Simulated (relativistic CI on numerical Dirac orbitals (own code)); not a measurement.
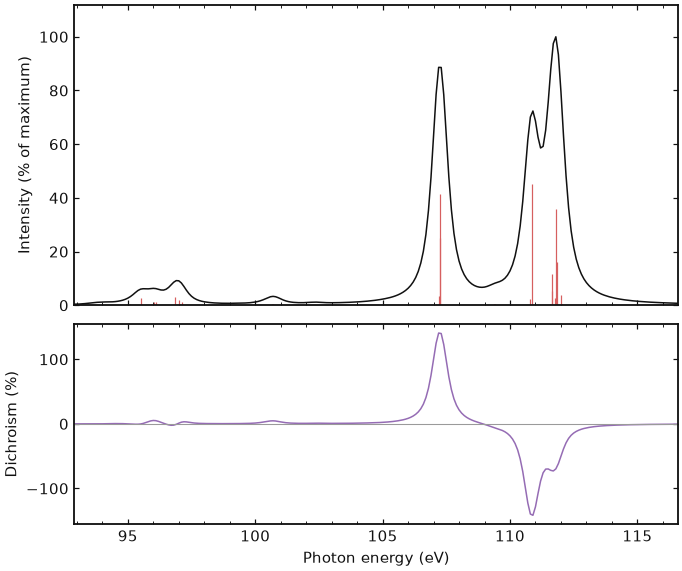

O₄,₅ X-ray absorption of Pa V (Pa⁴⁺), [Rn] 5f, in a field of Oh symmetry with B40 = −1,540, B60 = −1,360 cm⁻¹ (Wybourne parameters). Sticks are the strongest transitions, on a scale of their own. Multiplet model: relativistic Dirac–Coulomb–Breit theory, one configuration a step, Slater integrals scaled by 0.7, 300 K, Voigt broadening (Lorentzian 0.6 eV, Gaussian 0.3 eV full widths), computed with a radial Dirac CI code. Dichroism is for the ground state at zero temperature, magnetised by a magnetic field of 10 T along z.

Question: What does the spectrum show?

Answer: The main maxima lie at 96.9 eV (9), 107.2 eV (89), 110.9 eV (72) and 111.8 eV (100), heights in % of the largest; the centroid is at 108.8 eV. The ground state has S = 0.50. The circular dichroism (Δm = −1 less Δm = +1) is largest at 110.9 eV, −142 % of the isotropic maximum. The magnetised ground state has ⟨Lz⟩ = −2.17 and ⟨Sz⟩ = 0.33.

Note: free-ion energies, so absolute edge positions are off by a few eV from solids; core and valence shell share one n, so the strongest features autoionise and are far broader and can lie several eV off in experiment.
